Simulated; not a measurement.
**What a change does: band-structure calculation on Zr**

System: Zr (P6/mmm, 3 atoms in the cell).
Method of run A: DFT, PBE, plane waves, PAW, no spin polarisation.

The structure was built on a prototype by a generator; it need not be a known phase. The geometry comes from this level: r2SCAN. Text and figures count atoms from 1; the logs count them from 0 in places.

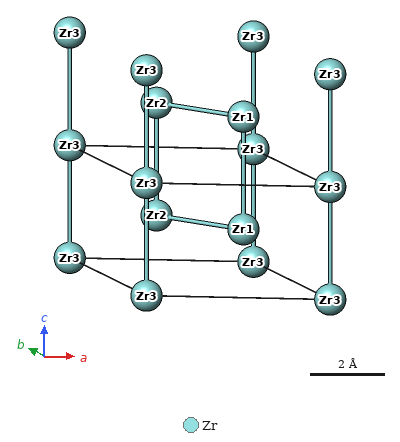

**Figure 1.** The structure as given in the input (ball-and-stick view of the cell of the calculation, repeated 1 × 1 × 2, seen at an oblique angle; atoms are numbered from 1 in the order of the input).

### Input, run A
```yaml
crystal:
  lattice:
    - [5.0407432409, 0.0, 0.0]
    - [-2.5203716205, 4.3654117006, 0.0]
    - [0.0, 0.0, 3.1580155484]
  atoms:
    - { symbol: Zr, position: [0.6666666667, 0.3333333333, 0.5] }
    - { symbol: Zr, position: [0.3333333333, 0.6666666667, 0.5] }
    - { symbol: Zr, position: [0.0, 0.0, 0.0] }
kpoints:
  mp_grid: { grid: [6, 6, 8] }
  band_path:
    path:
      - [0.0, 0.0, 0.0]
      - [0.5, 0.0, 0.0]
      - [0.3333333333, 0.3333333333, 0.0]
      - [0.0, 0.0, 0.5]
      - [0.5, 0.0, 0.5]
      - [0.3333333333, 0.3333333333, 0.5]
      - [0.25, 0.0, 0.0]
      - [0.3333333333, 0.3333333333, 0.05]
    npoints: 1
hamiltonian:
  xc: pbe
scf:
  occupations: { method: fermi_dirac, width: 0.02 }
  n_extra_bands: 4
output:
  forces: true
  stress: true
  eigenvalues: true
```

Launched with:
```bash
dft run input.yaml --threads 2 --pin off --max-ram 3686MiB --backend cpu --events-out ev --progress --plain --runs-dir out
```

Hardware: 2 threads of Arm Neoverse V1, 24 GiB of memory available, shared host.

### Output, shortened to warnings, some set-up lines, iterations and results (run A)
```
Basis set: ecut = 420 eV, 1361 PW (Γ), exchange–correlation on 72×72×48 points (8 copies of the dense FFT grid, shifted against one another)
Symmetry: 24 space group operations
k-points: 35 of 288
Initial density: superposition of atomic densities (neutral atoms: chi_scale 0, normalization atom), corrected by the library's trained network
[...]
SCF iter   1: F=—  HF=-12551.521058 eV  |F-HF|=—  |Δ(HF+E_count)|=         —  Δρ=9.72e-3  dr2=1.99e-1  ethr=1.77e-3  ⟨swp⟩=4.3  Hψ=2793  notcnv=0
SCF iter   2: F=—  HF=-12551.494653 eV  |F-HF|=—  |Δ(HF+E_count)|=   2.64e-2  Δρ=2.63e-3  dr2=6.42e-3  ethr=5.52e-4  ⟨swp⟩=1.9  Hψ=1108  notcnv=0
SCF iter   3: F=—  HF=-12551.493873 eV  |F-HF|=—  |Δ(HF+E_count)|=   7.80e-4  Δρ=1.14e-3  dr2=1.20e-3  ethr=1.78e-5  ⟨swp⟩=2.1  Hψ=1106  notcnv=0
SCF iter   4: F=—  HF=-12551.493915 eV  |F-HF|=—  |Δ(HF+E_count)|=   4.25e-5  Δρ=5.26e-4  dr2=1.85e-4  ethr=3.32e-6  ⟨swp⟩=1.2  Hψ=779  notcnv=0
SCF iter   5: F=—  HF=-12551.493942 eV  |F-HF|=—  |Δ(HF+E_count)|=   2.65e-5  Δρ=1.26e-4  dr2=9.39e-6  ethr=5.14e-7  ⟨swp⟩=2.0  Hψ=902  notcnv=0
SCF iter   6: F=—  HF=-12551.493942 eV  |F-HF|=—  |Δ(HF+E_count)|=   3.79e-7  Δρ=1.71e-5  dr2=1.41e-7  ethr=2.61e-8  ⟨swp⟩=2.2  Hψ=1040  notcnv=0
SCF iter   7: F=-12551.493942 eV  HF=-12551.493942 eV  |F-HF|=5.13e-10  |Δ(HF+E_count)|=   8.43e-8  Δρ=1.47e-6  dr2=1.37e-9  ethr=2.78e-10  ⟨swp⟩=4.0  Hψ=2668  notcnv=0
SCF 1 converged in 7 iterations: F = -12551.493942 eV  dr2 = 1.37e-9
NSCF: frozen V_eff on 8 k-points
SCF converged after 7 iterations
Free energy (F): -12551.493942 eV
Harris-Foulkes:  -12551.493942 eV  (|F-HF|=5.13e-10)
Internal energy: -12551.487633 eV  (E = F + TS)
E sigma→0 (E₀):  -12551.490787 eV
Entropy (-TS):   -0.006309 eV (-2.103 meV/atom)
Fermi energy:    13.968173 eV
--- Per-component energies (eV) ---
  E_band       = -289.304264
  E_kinetic    = 998.207062
  E_local      = -1883.396899  (includes V_loc(G=0)·N_el)
  E_nonlocal   = 241.759181
  E_hartree    = 584.049503
  E_xc         = -484.509452
  E_vxc        = -572.181227  (∫ρ·V_xc dr)
  E_paw        = -8862.472258  (= ΣΔE_a)
  E_vpaw       = -241.791142  (= ΣTr[D̂ρ^β])
  E_aug_tail   = 0.000074  (compensation charges beyond the density's cutoff)
  E_ewald      = -3145.124843
  E_smearing   = -0.006309  (= −TS)
  E_closure    = -0.000000  (closes the sum)
  Σ components = -12551.493942   (vs F -12551.493942, Δ=0.00e0)
--- Forces (eV/Å), atoms counted from 1 ---
  atom   1  Zr    -0.00000000    -0.00000000     0.00000000
  atom   2  Zr     0.00000000     0.00000000     0.00000000
  atom   3  Zr     0.00000000     0.00000000     0.00000000
  max |Σ_I F_I| component: 1.85e-17 eV/Å
--- Stress (GPa, compression-positive) ---
        0.076399      -0.000000       0.000000
       -0.000000       0.076399       0.000000
        0.000000       0.000000      -0.527780
  P = ⅓ Tr σ = -0.1250 GPa (-1.250 kbar)
```

For run B the input was changed thus:
```diff
-  xc: pbe
+  xc: r2scan
```

Predict how the results change.

The total energies belong to different methods, so their difference says nothing on which is more stable or more accurate. The functional changes from PBE to r2SCAN. The SCF takes 8 iterations against 7. The default cutoff goes from 420 to 500 eV with the change. The plane waves at Γ go from 1361 to 1757.

### Output, shortened to warnings, some set-up lines, iterations and results (run B)
```
Basis set: ecut = 500 eV, 1757 PW (Γ), exchange–correlation on 160×160×96 points (64 copies of the dense FFT grid, shifted against one another)
Symmetry: 24 space group operations
k-points: 35 of 288
Initial density: superposition of atomic densities (neutral atoms: chi_scale 0, normalization atom), corrected by the library's trained network
[...]
SCF iter   1: F=—  HF=-12585.018658 eV  |F-HF|=—  |Δ(HF+E_count)|=         —  Δρ=1.09e-2  dr2=1.79e-1  dr2_τ=1.98e-2  ethr=1.77e-3  ⟨swp⟩=4.4  Hψ=2780  notcnv=0
SCF iter   2: F=—  HF=-12585.211457 eV  |F-HF|=—  |Δ(HF+E_count)|=   1.93e-1  Δρ=2.09e-2  dr2=1.10e0  dr2_τ=5.10e-2  ethr=4.97e-4  ⟨swp⟩=2.8  Hψ=1853  notcnv=0  recentre
SCF iter   3: F=—  HF=-12585.089107 eV  |F-HF|=—  |Δ(HF+E_count)|=   1.22e-1  Δρ=6.25e-3  dr2=4.00e-2  dr2_τ=7.84e-4  ethr=4.97e-4  ⟨swp⟩=2.5  Hψ=1146  notcnv=0
SCF iter   4: F=—  HF=-12585.087688 eV  |F-HF|=—  |Δ(HF+E_count)|=   1.42e-3  Δρ=1.42e-3  dr2=5.22e-4  dr2_τ=2.96e-4  ethr=1.11e-4  ⟨swp⟩=2.4  Hψ=1400  notcnv=0
SCF iter   5: F=—  HF=-12585.088255 eV  |F-HF|=—  |Δ(HF+E_count)|=   5.68e-4  Δρ=5.92e-4  dr2=9.16e-5  dr2_τ=1.24e-5  ethr=1.45e-6  ⟨swp⟩=2.4  Hψ=1414  notcnv=0
SCF iter   6: F=—  HF=-12585.088372 eV  |F-HF|=—  |Δ(HF+E_count)|=   1.16e-4  Δρ=9.52e-5  dr2=3.10e-6  dr2_τ=2.38e-7  ethr=2.55e-7  ⟨swp⟩=3.0  Hψ=1402  notcnv=0
SCF iter   7: F=—  HF=-12585.088376 eV  |F-HF|=—  |Δ(HF+E_count)|=   4.22e-6  Δρ=1.98e-5  dr2=3.05e-7  dr2_τ=2.07e-8  ethr=8.60e-9  ⟨swp⟩=2.8  Hψ=1399  notcnv=0
SCF iter   8: F=-12585.088376 eV  HF=-12585.088376 eV  |F-HF|=9.96e-9  |Δ(HF+E_count)|=   7.51e-8  Δρ=6.68e-6  dr2=2.55e-8  dr2_τ=9.24e-10  ethr=2.78e-10  ⟨swp⟩=4.1  Hψ=2823  …
SCF 1 converged in 8 iterations: F = -12585.088376 eV  dr2 = 2.55e-8
NSCF: frozen V_eff on 8 k-points
SCF converged after 8 iterations
Free energy (F): -12585.088376 eV
Harris-Foulkes:  -12585.088376 eV  (|F-HF|=9.96e-9)
Internal energy: -12585.080842 eV  (E = F + TS)
E sigma→0 (E₀):  -12585.084609 eV
Entropy (-TS):   -0.007534 eV (-2.511 meV/atom)
Fermi energy:    14.049173 eV
--- Per-component energies (eV) ---
  E_band       = -318.127534
  E_kinetic    = 995.588956
  E_local      = -1876.011154  (includes V_loc(G=0)·N_el)
  E_nonlocal   = 240.121355
  E_hartree    = 579.751489
  E_xc         = -465.700650
  E_vxc        = -631.247868  (∫ρ·V_xc dr)
  E_paw        = -8913.211799  (= ΣΔE_a)
  E_vpaw       = -243.321246  (= ΣTr[D̂ρ^β])
  E_aug_tail   = 0.000028  (compensation charges beyond the density's cutoff)
  E_vtau       = 37.238463  (kinetic-family band-sum trace: ∫τ·v_τ [+ j·A + Jᵃ·Aᵃ] dr)
  E_ewald      = -3145.124843
  E_core_change = -0.494225  (= ΣΔE_core)
  E_smearing   = -0.007534  (= −TS)
  E_closure    = 0.000000  (closes the sum)
  Σ components = -12585.088376   (vs F -12585.088376, Δ=0.00e0)
--- Forces (eV/Å), atoms counted from 1 ---
  atom   1  Zr    -0.00000000    -0.00000000     0.00000000
  atom   2  Zr     0.00000000     0.00000000     0.00000000
  atom   3  Zr     0.00000000    -0.00000000     0.00000000
  max |Σ_I F_I| component: 1.85e-17 eV/Å
--- Stress (GPa, compression-positive) ---
       -0.006968      -0.000000       0.000000
       -0.000000      -0.006968       0.000000
        0.000000       0.000000      -0.008468
  P = ⅓ Tr σ = -0.0075 GPa (-0.075 kbar)
```

### The two runs side by side

| quantity | run A | run B |
| --- | --- | --- |
| outcome | converged | converged |
| free energy per atom (eV) | −4183.8313 | −4195.0295 |
| energy per atom, smearing taken to zero (eV) | −4183.8303 | −4195.0282 |
| gap on the mesh (eV) | 0.00 | 0.00 |
| pressure (GPa) | −0.12 | −0.01 |
| largest force (eV/Å) | 0.000 | 0.000 |
| SCF iterations | 7 | 8 |
| irreducible k-points | 35 | 35 |
| plane waves at Γ | 1361 | 1757 |
| wall time (shared host) | 1.9 s | 4.9 s |
